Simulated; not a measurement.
**P₂S: a changed input and its effect**

System: P₂S.
Method of run A: RHF/def2-TZVP.

The geometry comes from this level: PBE0-D4/def2-TZVP. Text and figures count atoms from 1; the logs count them from 0 in places.

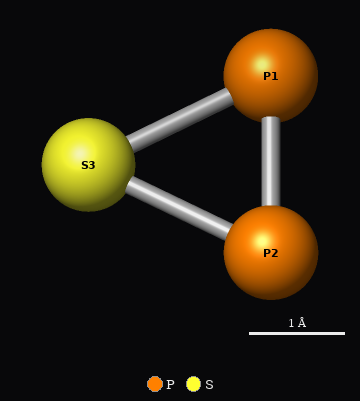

Fig. 1: The input geometry (ball-and-stick view, seen at a tilt; atoms are numbered from 1 in the order of the input). Bond lengths as drawn: P–P 1.98 Å and P–S 2.16 Å.

## The input, run A
```yaml
crystal:
  periodic: [false, false, false]
  atoms:
    - {symbol: P, position_ang: [0.392309, 0.343255, -1.058013]}
    - {symbol: P, position_ang: [-1.162629, 0.129843, 0.151659]}
    - {symbol: S, position_ang: [0.770330, -0.473098, 0.906354]}
basis:
  gaussian: {orbitals: def2-TZVP, initial_orbitals: start.molden}
hamiltonian: {xc: hf}
scf: {omitted_lower_state_checks: [starts]}
output: {orbitals: {seedname: orbitals}}
```

Launched with:
```bash
dft run in.yaml --threads 4 --pin off --events-out ev --progress --plain --max-ram 3916MiB
```

Hardware: 4 threads of Arm Neoverse V1, 23 GiB of memory available, shared host.

## Output (run A)
```
Functional definition: HF
  exchange = exact_x
  correlation = 0
these checks for a lower state are left out or cut short: starts
1002 factors; their error is unknown
mean field evaluation 1: about -29360.8542 eV, gradient 3.4e1 eV
mean field evaluation 2: about -29361.4175 eV, gradient 8.1e-1 eV
mean field evaluation 4: about -29361.6155 eV, gradient 2.6e-1 eV
mean field -29361.61551230 eV, -1079.0194680592 hartree, gradient 4.9e-5 eV, S^2 0.000000; 0 other end points of the search recorded, 0 dependent functions left out
reference -29361.61551230 eV, -1079.0194680592 hartree; 23, 23 occupied and 88, 88 virtual orbitals, 1002 factors
Total energy: -29361.61551230 eV, -1079.0194680592 hartree
Checks for a lower state left out: starts
```

The input of run B differs as follows (lines with − go, lines with + come):
```diff
-    - {symbol: P, position_ang: [0.392309, 0.343255, -1.058013]}
-    - {symbol: P, position_ang: [-1.162629, 0.129843, 0.151659]}
-    - {symbol: S, position_ang: [0.770330, -0.473098, 0.906354]}
+    - {symbol: P, position_ang: [0.402546, 0.229435, -0.766254]}
+    - {symbol: P, position_ang: [-1.721403, 0.293053, -0.037667]}
+    - {symbol: S, position_ang: [1.318867, -0.522488, 0.803921]}
+magnetization: {spin_polarized: true, initial_magnetization: 4}
```

Predict how the results change.

With the same method and basis, run B lies 18.8 kcal/mol higher. The HOMO goes from −8.17 to −8.30 eV. The LUMO goes from −0.11 to −0.55 eV.

## Output (run B)
```
Functional definition: HF
  exchange = exact_x
  correlation = 0
these checks for a lower state are left out or cut short: starts
1002 factors; their error is unknown
mean field evaluation 1: about -29359.8390 eV, gradient 2.4e1 eV
mean field evaluation 2: about -29360.5085 eV, gradient 1.1e0 eV
mean field evaluation 4: about -29360.6017 eV, gradient 1.1e-1 eV
mean field evaluation 8: about -29360.8002 eV, gradient 1.6e-4 eV
mean field -29360.80017903 eV, -1078.9895051141 hartree, gradient 1.6e-5 eV, S^2 6.071198; 0 other end points of the search recorded, 0 dependent functions left out
reference -29360.80017903 eV, -1078.9895051141 hartree; 25, 21 occupied and 86, 90 virtual orbitals, 1002 factors
Total energy: -29360.80017903 eV, -1078.9895051141 hartree
Checks for a lower state left out: starts
```

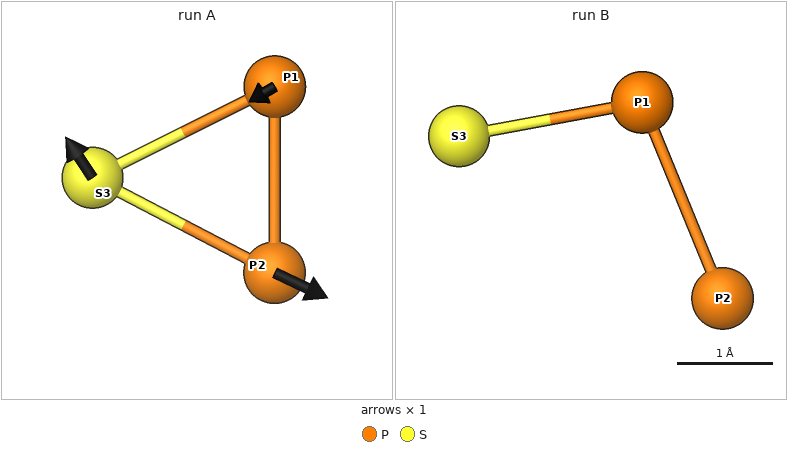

Fig. 2: The two input geometries at one scale (ball-and-stick view, seen at a tilt). The black arrows on the first give the shifts of the atoms after the best rigid fit, at true length. The largest move after the best rigid fit is that of P2, 0.63 Å. Largest moves by element: P 0.63 Å, S 0.53 Å. Among the contacts that change: P2–S3 2.161 → 3.258 Å, P1–P2 1.982 → 2.246 Å, P1–S3 2.161 → 1.967 Å.

## The two runs side by side

| quantity | run A | run B |
| --- | --- | --- |
| outcome | converged | converged |
| total energy (hartree) | −1079.019468 | −1078.989505 |
| HOMO (eV) | −8.17 | −8.30 |
| LUMO (eV) | −0.11 | −0.55 |
| basis functions | 111 | 111 |
| ⟨S²⟩ | – | 6.071 |

Of two timed runs behind this (inputs of 3 atoms), the shorter took 0.4 s of wall time and the longer 1.4 s, on 4 threads of Arm Neoverse V1. The machines were shared, so the times are rough. The program was a development build.
